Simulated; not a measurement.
**From LDA to G0W0: MoSeO (2H monolayer (Janus))**

Aim: the quasiparticle gap of MoSeO (2H monolayer (Janus)), starting from LDA.

Calculated with an electronic-structure code; LDA, then G0W0 on it, plane waves, PAW.

## (1) The starting structure

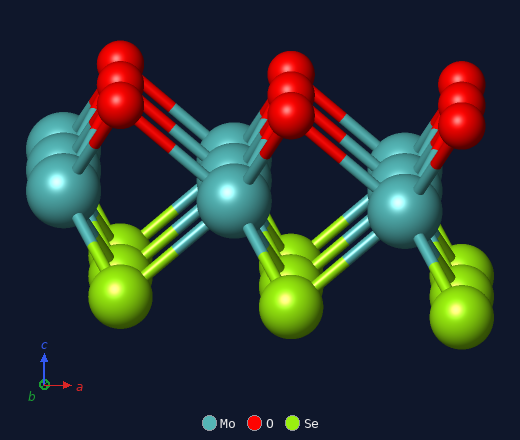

Start, viewed nearly edge on; molybdenum teal, oxygen red, selenium green. 3×3×1 cells are drawn.

The cell holds 3 atoms: 1 Mo, 1 O and 1 Se. Cell: a = 3.254 Å, b = 3.254 Å, c = 33.600 Å, α = 90.0°, β = 90.0°, γ = 120.0°. Vacuum lies along c.

The start is a generated structure, not a measured one. The Coulomb interaction is cut off across the vacuum.

The logs state that the PAW files were generated under PBE.

## (2) Relaxing the structure

The structure is relaxed first.

This step: DFT, LDA, plane waves, PAW; PAW set soft_1.

input.yaml reads:

```yaml
crystal:
  lattice:
    - [3.254361665, 0.0, 0.0]
    - [-1.6271808325, 2.818359875, 0.0]
    - [0.0, 0.0, 33.6]
  atoms:
    - { symbol: Mo, position: [0.3333333333, 0.6666666667, 0.5] }
    - { symbol: O, position: [0.6666666667, 0.3333333333, 0.5472840324] }
    - { symbol: Se, position: [0.6666666667, 0.3333333333, 0.4527159676] }
  periodic: [true, true, false]
kpoints:
  mp_grid: { grid: [9, 9, 1] }
hamiltonian:
  xc: lda
  pseudopotentials: { kind: paw, paw: { folder: soft_1 }, xc_functional: pbe }
scf:
  occupations: { method: fermi_dirac, width: 0.02 }
relax:
  f_tol: 0.01
  max_steps: 100
  cell: {}
```

The run is started by

```sh
dft run input.yaml --threads 4 --pin off --max-ram 17510MiB --backend cpu --events-out ev --progress --plain --runs-dir out
```

Numbers of over 12 decimals in the logs are rounded to 6 here.

Output:

```text
Engine: dft, aarch64-unknown-linux-gnu
Pseudopotentials: kind: paw
Pseudopotential: Mo, paw, valence charge 14, recommended cutoff 420 eV (normal), soft_1/Mo.paw
Pseudopotential: O, paw, valence charge 6, recommended cutoff 420 eV (normal), soft_1/O.paw
Pseudopotential: Se, paw, valence charge 16, recommended cutoff 420 eV (normal), soft_1/Se.paw
Functional definition: SPW92
  exchange = slater_x
  correlation = pw_c
Crystal: 3 atoms, lattice volume = 308.178 Å³
Basis set: ecut = 420 eV, 6149 PW (Γ)
Bands: 22, of which v1, the nominal top of the filled ones, is band 18 counted from 1 (17 counted from 0)
Symmetry: 6 space group operations
Space group: P3m1 (ITA 156), of the structure as read, at distance tolerance 6.8e-5 Å
k-points: 12 of 81 (time reversal used)
Non-local potential: Mo, projectors of the file, l = 0: 3, l = 1: 2, l = 2: 2, l = 3: 1
Non-local potential: O, projectors of the file, l = 0: 2, l = 1: 2, l = 2: 1
Non-local potential: Se, projectors of the file, l = 0: 2, l = 1: 2, l = 2: 3, l = 3: 1
PAW form: soft (Blöchl's): semilocal exchange-correlation on the pseudo side does not see the compensation charge
PAW frozen core: Mo, regenerated for the run's functional, and the local potential with it (the file was generated under x = pbe(κ = 0.804, μ = 0.219515), c = pbe(β = 0.066725))
PAW frozen core: O, regenerated for the run's functional, and the local potential with it (the file was generated under x = pbe(κ = 0.804, μ = 0.219515), c = pbe(β = 0.066725))
PAW frozen core: Se, regenerated for the run's functional, and the local potential with it (the file was generated under x = pbe(κ = 0.804, μ = 0.219515), c = pbe(β = 0.066725))
PAW one-centre angular grid: Mo, 590 points (default); XC on 64 Gauss nodes
PAW one-centre angular grid: O, 110 points (default); XC on 64 Gauss nodes
PAW one-centre angular grid: Se, 590 points (default); XC on 64 Gauss nodes
Initial density: superposition of atomic densities (neutral atoms: chi_scale 0, normalization atom)
Initial wavefunctions: pseudopotential atomic-orbital guess
Functional: x = slater, c = lda
SCF iter   1: F=—  HF=-10783.677104 eV  |F-HF|=—  |Δ(HF+E_count)|=         —  Δρ=6.23e-2  dr2=2.26e1  ethr=3.10e-3  ⟨swp⟩=14.3  Hψ=2074  notcnv=0
preconditioner: auto → Resta (q_TF=auto, 1.908 Å⁻¹)  ε∞=1.9  [insulator: Δε(μ)=0.921 eV  Ē_g=9.283 eV  σ=0.020 eV  W_gap=1.00  n_scr=20 (ndim 8)  ℏωp=9.0 eV  f_vac=0.800  D(μ)=0.00/eV (n_scr^D=0)  ε∞_Penn≈1.9  vacuum switching on, ρ_ref=6.2e-3 e/Å³]
SCF iter   2: F=—  HF=-10796.302786 eV  |F-HF|=—  |Δ(HF+E_count)|=    1.26e1  Δρ=1.86e-1  dr2=2.93e2  ethr=3.10e-3  ⟨swp⟩=6.8  Hψ=1012  notcnv=0  defer=1  recentre
preconditioner: auto → LDOS  [metal: Δε(μ)=0.023 eV  Ē_g=8.178 eV  σ=0.020 eV  W_gap=0.28  n_scr=20 (ndim 8)  ℏωp=9.0 eV  f_vac=0.805  D(μ)=4.08/eV (n_scr^D=16)  β→1.0]
SCF iter   3: F=—  HF=-10781.488457 eV  |F-HF|=—  |Δ(HF+E_count)|=    1.48e1  Δρ=4.11e-2  dr2=1.17e1  ethr=3.10e-3  ⟨swp⟩=5.0  Hψ=918  notcnv=0  defer=1
SCF iter   4: F=—  HF=-10780.012622 eV  |F-HF|=—  |Δ(HF+E_count)|=    1.48e0  Δρ=1.20e-2  dr2=2.28e0  ethr=3.10e-3  ⟨swp⟩=3.9  Hψ=669  notcnv=0
SCF iter   5: F=—  HF=-10779.836693 eV  |F-HF|=—  |Δ(HF+E_count)|=   1.76e-1  Δρ=6.62e-3  dr2=1.88e-1  ethr=3.10e-3  ⟨swp⟩=2.8  Hψ=449  notcnv=0
SCF iter   6: F=—  HF=-10779.839785 eV  |F-HF|=—  |Δ(HF+E_count)|=   3.09e-3  Δρ=5.20e-3  dr2=3.39e-1  ethr=5.23e-4  ⟨swp⟩=3.1  Hψ=590  notcnv=0
SCF iter   7: F=—  HF=-10779.808864 eV  |F-HF|=—  |Δ(HF+E_count)|=   3.09e-2  Δρ=1.13e-3  dr2=1.11e-2  ethr=5.23e-4  ⟨swp⟩=2.9  Hψ=468  notcnv=0
SCF iter   8: F=—  HF=-10779.808468 eV  |F-HF|=—  |Δ(HF+E_count)|=   3.96e-4  Δρ=2.68e-4  dr2=3.72e-4  ethr=3.09e-5  ⟨swp⟩=2.9  Hψ=506  notcnv=0
SCF iter   9: F=—  HF=-10779.808502 eV  |F-HF|=—  |Δ(HF+E_count)|=   3.45e-5  Δρ=1.18e-4  dr2=2.60e-5  ethr=1.03e-6  ⟨swp⟩=3.1  Hψ=499  notcnv=0
SCF iter  10: F=—  HF=-10779.808390 eV  |F-HF|=—  |Δ(HF+E_count)|=   1.12e-4  Δρ=8.74e-5  dr2=5.72e-5  ethr=7.22e-8  ⟨swp⟩=3.0  Hψ=509  notcnv=0
SCF iter  11: F=—  HF=-10779.808386 eV  |F-HF|=—  |Δ(HF+E_count)|=   4.15e-6  Δρ=2.45e-5  dr2=5.00e-6  ethr=7.22e-8  ⟨swp⟩=1.7  Hψ=310  notcnv=0
SCF iter  12: F=-10779.808385 eV  HF=-10779.808386 eV  |F-HF|=2.55e-8  |Δ(HF+E_count)|=   2.98e-7  Δρ=3.46e-6  dr2=2.95e-8  ethr=2.78e-10  ⟨swp⟩=7.0  Hψ=1559  notcnv=0
SCF 1 converged in 12 iterations: F = -10779.808385 eV  dr2 = 2.95e-8
  greatest PAW one-centre occupation: 1.000 electrons in one spin orbital (limit 2), on the Se atom at site 2 (counted from 0), in its partial waves of l = 2
relax step   1: F+E_penalty+E_count = -10779.80838549 eV  Δ(F+E_penalty+E_count) = +0.000e0 eV  max|allowed force component| = 6.204e0 eV/Å  Δτ_max = 0.0000 Å  P = -12.069 N/m  Ω = 308.178 Å³  fix = [c, alpha, beta]  reactions: c -0.000 N/m  (12 SCF iters, dr2 threshold 1.00e-7 eV, accepted)
[... from here on, the SCF cycles and remarks between the steps are left out ...]
relax step   2: F+E_penalty+E_count = -10781.51601250 eV  Δ(F+E_penalty+E_count) = -1.708e0 eV  max|allowed force component| = 2.923e0 eV/Å  Δτ_max = 0.1974 Å  P = -14.725 N/m  Ω = 304.109 Å³  energy of the carried Pulay correction = +9.670e-4 eV  fix = [c, alpha, beta]  reactions: c -0.000 N/m  (9 SCF iters, dr2 threshold 3.00e-7 eV, accepted)
relax step   3: F+E_penalty+E_count = -10782.09725176 eV  Δ(F+E_penalty+E_count) = -5.812e-1 eV  max|allowed force component| = 1.899e0 eV/Å  Δτ_max = 0.1919 Å  P = -5.241 N/m  Ω = 285.521 Å³  energy of the carried Pulay correction = +5.554e-3 eV  fix = [c, alpha, beta]  reactions: c -0.000 N/m  (8 SCF iters, dr2 threshold 3.00e-7 eV, accepted)
relax step   4: F+E_penalty+E_count = -10782.36379319 eV  Δ(F+E_penalty+E_count) = -2.665e-1 eV  max|allowed force component| = 8.372e-1 eV/Å  Δτ_max = 0.1199 Å  P = -0.530 N/m  Ω = 263.669 Å³  energy of the carried Pulay correction = +1.133e-2 eV  fix = [c, alpha, beta]  reactions: c -0.000 N/m  (9 SCF iters, dr2 threshold 3.00e-7 eV, accepted)
relax step   5: F+E_penalty+E_count = -10782.37964848 eV  Δ(F+E_penalty+E_count) = -1.586e-2 eV  max|allowed force component| = 2.732e-1 eV/Å  Δτ_max = 0.0268 Å  P = -0.235 N/m  Ω = 264.028 Å³  energy of the carried Pulay correction = +1.123e-2 eV  fix = [c, alpha, beta]  reactions: c -0.000 N/m  (7 SCF iters, dr2 threshold 3.00e-7 eV, accepted)
relax step   6: F+E_penalty+E_count = -10782.38102119 eV  Δ(F+E_penalty+E_count) = -1.373e-3 eV  max|allowed force component| = 3.660e-2 eV/Å  Δτ_max = 0.0061 Å  P = +0.126 N/m  Ω = 263.659 Å³  energy of the carried Pulay correction = +1.133e-2 eV  fix = [c, alpha, beta]  reactions: c +0.000 N/m  (7 SCF iters, dr2 threshold 3.00e-7 eV, accepted)
relax step   7: F+E_penalty+E_count = -10782.38100846 eV  Δ(F+E_penalty+E_count) = +1.273e-5 eV  max|allowed force component| = 4.542e-3 eV/Å  Δτ_max = 0.0010 Å  P = -0.025 N/m  Ω = 263.870 Å³  energy of the carried Pulay correction = +1.127e-2 eV  fix = [c, alpha, beta]  reactions: c -0.000 N/m  (5 SCF iters, dr2 threshold 8.37e-8 eV, accepted)
relax step   8: F+E_penalty+E_count = -10782.37616133 eV  Δ(F+E_penalty+E_count) = +4.847e-3 eV  max|allowed force component| = 4.105e-3 eV/Å  Δτ_max = 0.0000 Å  P = -0.151 N/m  Ω = 263.870 Å³  fix = [c, alpha, beta]  reactions: c -0.000 N/m  stress off target by 1.51e-1 N/m on what of the cell is left free  SCF on the basis re-selected at this cell (its energy is not comparable with the rows above)  (9 SCF iters)
relax step   9: F+E_penalty+E_count = -10782.37630163 eV  Δ(F+E_penalty+E_count) = -1.403e-4 eV  max|allowed force component| = 3.473e-3 eV/Å  Δτ_max = 0.0008 Å  P = +0.014 N/m  Ω = 263.498 Å³  energy of the carried Pulay correction = +9.646e-5 eV  fix = [c, alpha, beta]  reactions: c +0.000 N/m  (6 SCF iters, dr2 threshold 3.27e-8 eV, accepted)
relax step  10: F+E_penalty+E_count = -10782.37621044 eV  Δ(F+E_penalty+E_count) = +9.119e-5 eV  max|allowed force component| = 3.544e-3 eV/Å  Δτ_max = 0.0000 Å  P = +0.012 N/m  Ω = 263.498 Å³  fix = [c, alpha, beta]  reactions: c +0.000 N/m  stress off target by 1.21e-2 N/m on what of the cell is left free  SCF on the basis re-selected at this cell (its energy is not comparable with the rows above)  (9 SCF iters)
basis re-selected at this cell: Δ(F+E_penalty+E_count) = +9.119e-5 eV, ΔP = -0.002 N/m vs the last step (what re-selecting the basis moved, of the pressure what is left beyond the Pulay correction that the steps carried, after the strain that the cell walked since its last selection, with what the two solves' SCF thresholds leave and, on support functions, any second-order correction that the steps lacked; it is no m [...]
SCF converged after 9 iterations
Free energy (F): -10782.376210 eV
Harris-Foulkes:  -10782.376210 eV  (|F-HF|=6.55e-11)
Internal energy: -10782.376210 eV  (E = F + TS)
E sigma→0 (E₀):  -10782.376210 eV
Fermi energy:    -5.070617 eV
--- Per-component energies (eV) ---
  E_band       = -1146.415547
  E_kinetic    = 703.132757
  E_local      = -108556.359330  (includes V_loc(G=0)·N_el)
  E_nonlocal   = -143.769216
  E_hartree    = 53826.015195
  E_xc         = -331.304899
  E_vxc        = -401.619106  (∫ρ·V_xc dr)
  E_paw        = -5296.105088  (= ΣΔE_a)
  E_vpaw       = -399.831479  (= ΣTr[D̂ρ^β])
  E_aug_tail   = 0.000440  (compensation charges beyond the density's cutoff)
  E_ewald      = 49013.226832
  E_core_change = 2.787097  (= ΣΔE_core)
  E_smearing   = -0.000000  (= −TS)
  E_closure    = 0.000000  (closes the sum)
  Σ components = -10782.376210   (vs F -10782.376210, Δ=0.00e0)
--- Forces (eV/Å), atoms counted from 1 ---
  atom   1  Mo     0.00000000    -0.00000000     0.00455532
  atom   2  O      0.00000000    -0.00000000    -0.00251529
  atom   3  Se     0.00000000    -0.00000000     0.00104620
  max |Σ_I F_I| component: 3.09e-3 eV/Å
--- 2D stress c σ (N/m, compression-positive) ---
        0.012103      -0.000000      -0.000000
       -0.000000       0.012103      -0.000000
       -0.000000      -0.000000       0.000000
  P = ½ c Tr σ = 0.0121 N/m
--- Relaxed structure (8 steps of the walk, 8 accepted, 2 SCFs on fresh bases) ---
  F+E_penalty+E_count = -10782.37621044 eV   max|allowed force component| = 3.544e-3 eV/Å   (the final SCF, on the basis selected at the relaxed cell)
  cell:  # Å, volume = 263.4978 Å³
    - [3.009217, -1.8144327255184553e-17, 0]
    - [-1.504609, 2.606059, 0]
    - [0, 0, 33.6]
  atoms:
    - { symbol: Mo, position: [0.333333, 0.666667, 0.506598] }
    - { symbol: O, position: [0.666667, 0.333333, 0.539064] }
    - { symbol: Se, position: [0.666667, 0.333333, 0.454338] }
```

The job ended after 21 s (4 threads of Arm Neoverse V1, shared host; peak memory 0.55 GiB).

Relaxation path:

| step | energy less that of the first step (eV) | largest force component (eV/Å) | volume (Å³) |
| --- | --- | --- | --- |
| 1 | 0.0000 | 6.2045 | 308.18 |
| 2 | -1.7076 | 2.9231 | 304.11 |
| 3 | -2.2889 | 1.8991 | 285.52 |
| 4 | -2.5554 | 0.8372 | 263.67 |
| 5 | -2.5713 | 0.2732 | 264.03 |
| 6 | -2.5726 | 0.0366 | 263.66 |
| 7 | -2.5726 | 0.0045 | 263.87 |
| 8* | -2.5678 | 0.0041 | 263.87 |
| 9 | -2.5679 | 0.0035 | 263.50 |
| 10* | -2.5678 | 0.0035 | 263.50 |

Relaxation steps marked * repeat the geometry before them on a plane-wave basis chosen anew for their cell, so energy and pressure can jump there.

Forces are held to the 6 operations that the run works with; a distortion that breaks them can't arise in this run.

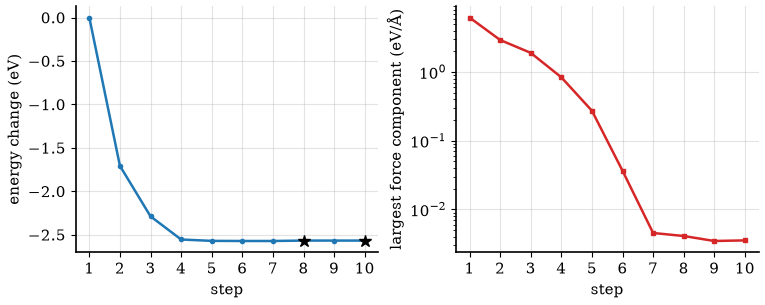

Energy and largest force along the relaxation. Stars mark steps on a basis chosen anew.

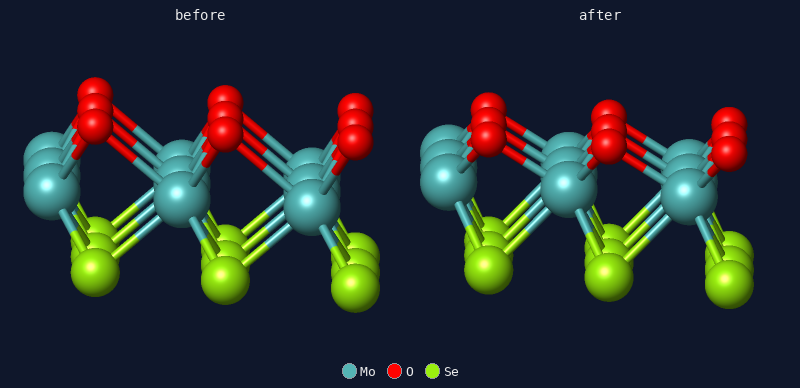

The structure before and after the relaxation, drawn at the same scale.

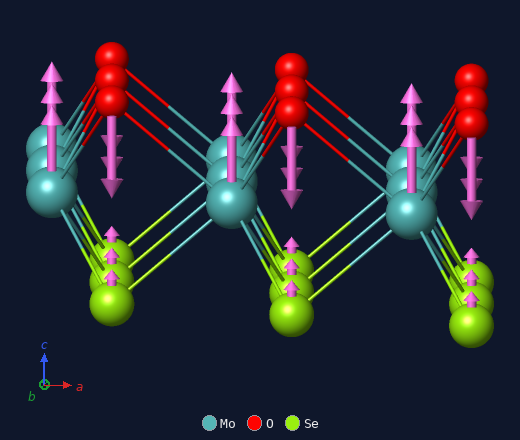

Displacements in the relaxation, exaggerated, measured against the changing cell; the longest in the cell stands for 0.28 Å. 3×3×1 cells are drawn.

| cell as run | before | after | change |
| --- | --- | --- | --- |
| a (Å) | 3.254 | 3.009 | -7.5 % |
| b (Å) | 3.254 | 3.009 | -7.5 % |

The atoms that moved most (Å, along periodic axes as changes of fractional coordinates times the final cell, across vacuum about the mean position):

| atom | dx | dy | dz | length |
| --- | --- | --- | --- | --- |
| O2 | 0.000 | 0.000 | -0.276 | 0.276 |
| Mo1 | 0.000 | 0.000 | 0.222 | 0.222 |
| Se3 | 0.000 | 0.000 | 0.055 | 0.055 |

The relaxed structure:

```xyz
3
Lattice="3.0092 0.0000 0.0000 -1.5046 2.6061 0.0000 0.0000 0.0000 33.6000" Properties=species:S:1:pos:R:3
Mo    0.0000    1.7374   17.0217
O     1.5046    0.8687   18.1125
Se    1.5046    0.8687   15.2658
```

## (3) The LDA band structure

Levels along a band path and on the mesh show where this functional puts the band edges.

The cell differs from the one that the last finished run ended in (c 33.600 → 28.900 Å).

input.yaml reads:

```yaml
crystal:
  lattice:
    - [3.0092173086, 0.0, 0.0]
    - [-1.5046086543, 2.6060586348, 0.0]
    - [0.0, 0.0, 28.9]
  atoms:
    - { symbol: Mo, position: [0.3333333333, 0.6666666667, 0.5115069025] }
    - { symbol: O, position: [0.6666666667, 0.3333333333, 0.5492521945] }
    - { symbol: Se, position: [0.6666666667, 0.3333333333, 0.4507478055] }
  periodic: [true, true, false]
kpoints:
  mp_grid: { grid: [9, 9, 1] }
  band_path:
    path:
      - [0, 0, 0]
      - [0.5, 0, 0]
      - [0.3333333333333, 0.3333333333333, 0]
      - [0, 0, 0]
    npoints: 10
hamiltonian:
  xc: lda
  pseudopotentials: { kind: paw, paw: { folder: soft_1 }, xc_functional: pbe }
scf:
  occupations: { method: fermi_dirac, width: 0.02 }
  n_extra_bands: 5
output:
  eigenvalues: true
  forces: true
  stress: true
  write_density: true
  write_potential: true
  elf: true
  volumetric_format: npy
```

Output:

```text
[...]
Crystal: 3 atoms, lattice volume = 226.639 Å³
Basis set: ecut = 420 eV, 4309 PW (Γ)
Bands: 23, of which v1, the nominal top of the filled ones, is band 18 counted from 1 (17 counted from 0)
Symmetry: 6 space group operations
[...]
k-points: 12 of 81 (time reversal used)
[...]
SCF iter   1: F=—  HF=-10785.306806 eV  |F-HF|=—  |Δ(HF+E_count)|=         —  Δρ=6.52e-2  dr2=1.19e1  ethr=3.10e-3  ⟨swp⟩=15.2  Hψ=2398  notcnv=0
[...]
SCF iter  11: F=-10782.376131 eV  HF=-10782.376131 eV  |F-HF|=1.80e-9  |Δ(HF+E_count)|=   1.96e-8  Δρ=1.47e-6  dr2=3.04e-9  ethr=2.78e-10  ⟨swp⟩=27.2  Hψ=3268  notcnv=0
SCF 1 converged in 11 iterations: F = -10782.376131 eV  dr2 = 3.04e-9
[...]
NSCF: frozen V_eff on 31 k-points
WARN: The output density's exchange-correlation potential varies sharply where the density is thin. Do not read a vacuum level from v_tot or v_xc, or from such a field of the output density. On a cell that repeats whose density bears no net charge and no dipole along the vacuum's axis use v_es (v_loc + v_h of the components); under efield.dipole_correction with no amplitude use v_es + v_field, which holds any externa [...]
SCF converged after 11 iterations
Free energy (F): -10782.376131 eV
[...]
Internal energy: -10782.376131 eV  (E = F + TS)
E sigma→0 (E₀):  -10782.376131 eV
Fermi energy:    -5.070592 eV
[...]
--- Forces (eV/Å), atoms counted from 1 ---
  atom   1  Mo    -0.00000000     0.00000000     0.00493958
  atom   2  O     -0.00000000     0.00000000    -0.00543695
  atom   3  Se    -0.00000000     0.00000000     0.00029546
  max |Σ_I F_I| component: 2.02e-4 eV/Å
--- 2D stress c σ (N/m, compression-positive) ---
        0.012216       0.000000       0.000000
        0.000000       0.012216       0.000000
        0.000000       0.000000       0.000000
  P = ½ c Tr σ = 0.0122 N/m
--- Band table (eV; the first three rows and the last of 12) ---
  k-point 0: bands = [... 14 lower, -9.4568, -7.2319, -7.2319, -5.5031, -3.3500, -3.3500, -2.3776, -2.3776, ... 1 higher]
  k-point 1: bands = [... 14 lower, -9.3199, -7.6850, -7.3914, -5.7140, -3.5009, -3.2540, -3.0739, -2.4089, ... 1 higher]
  k-point 2: bands = [... 14 lower, -9.5019, -8.5375, -7.5744, -6.4190, -4.1761, -3.4183, -2.9099, -2.0931, ... 1 higher]
  k-point 11: bands = [... 14 lower, -10.4622, -9.7116, -8.5991, -6.7445, -4.6242, -3.1801, -2.2434, -1.7553, ... 1 higher]
```

Wall time 5.1 s (4 threads); peak memory 0.5 GiB.

In the SCF lines HF is the Harris–Foulkes energy and dr2 the Hartree energy of the density residual, in eV; the loop may stop once dr2 is under the threshold and the program's other checks hold. Hψ counts applications of the Hamiltonian.

This step gave:

```
filled bands                    : 18
gap                             : 0.8790 eV
valence top at                  : Γ
conduction bottom at            : K
least direct gap                : 2.116 eV
cell height                     : 28.9 Å
thickness between outer atoms   : 2.847 Å
ionisation potential (top face) : 6.658 eV
electron affinity (top face)    : 5.779 eV
```

Over mesh and path the gap is 0.879 eV, from k = Γ to k = (0.333, 0.333, 0.000). The least direct gap found is 2.116 eV, at k = (0.111, 0.111, 0.000). The program's warnings for this run: xc potential rough in thin density.

Electronic bands along the path, in eV, zero at the top of the highest nominally filled band:

| point | band 15 | band 16 | band 17 | band 18 | band 19 | band 20 | band 21 | band 22 |
| --- | --- | --- | --- | --- | --- | --- | --- | --- |
| Γ | -3.95 | -1.73 | -1.73 | 0.00 | 2.15 | 2.15 | 3.13 | 3.13 |
| M | -4.98 | -3.05 | -1.79 | -1.17 | 1.42 | 2.02 | 2.97 | 3.93 |
| K | -4.96 | -4.21 | -3.10 | -1.24 | 0.88 | 2.32 | 3.26 | 3.75 |
| Γ | -3.95 | -1.73 | -1.73 | 0.00 | 2.15 | 2.15 | 3.13 | 3.13 |

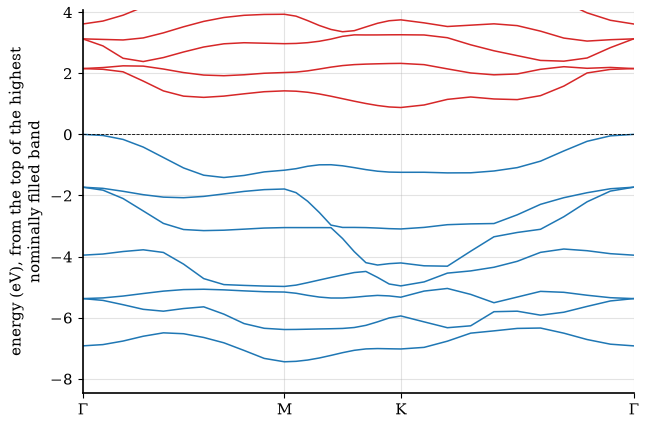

Electronic bands along the path; lines of filled and empty bands in two colours.

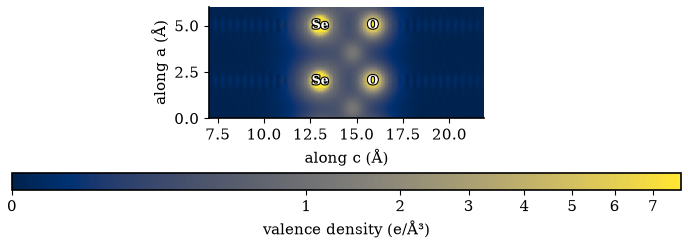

Valence density in the ca plane at fractional y = 0.333, with atoms of O and Se within 0.2 Å of it. It is the smooth field of the valence electrons, not physical close to the nuclei. The colour scale is stretched toward low values. The far vacuum is left out of the map.

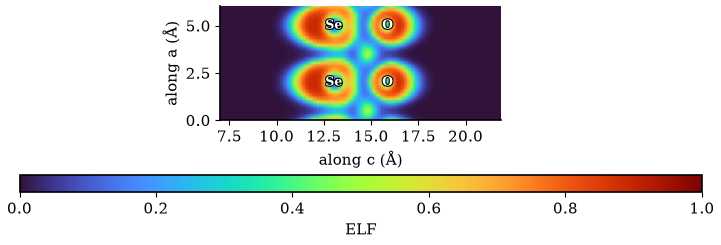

ELF in the ca plane at fractional y = 0.333, with atoms of O and Se within 0.2 Å of it. It is the smooth field of the valence electrons, not physical close to the nuclei. The far vacuum is left out of the map.

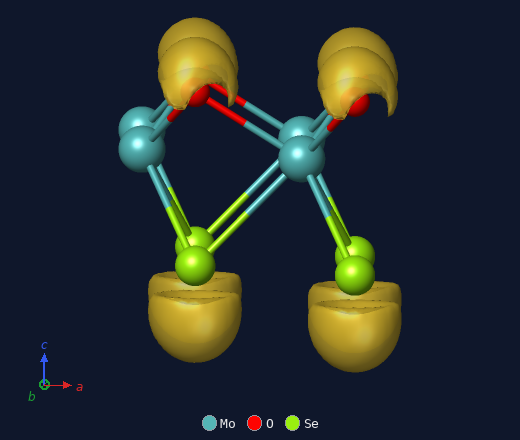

Surface of ELF = 0.81. 2×2×1 cells are drawn.

[end of part 1 of 2]

[Paths, hosts, dates, memory and timing lines, banners, echoed tables and standing remarks are left out of the program output.]

[Logs are printed without paths, hosts, clocks, repeated set-up lines and the standing remarks that a program may print on its own settings, such as how far it seeks lower states.]

[Runs of the session that timed out or met a known fault of the program may be left out.]

[Cells called generated may have been cut or substituted from an entry of the Crystallography Open Database or the Materials Project.]

[Hosts, paths, dates, database ids (printed as entryN), source tags and the programs' standing remarks are cut or masked in the printed files.]
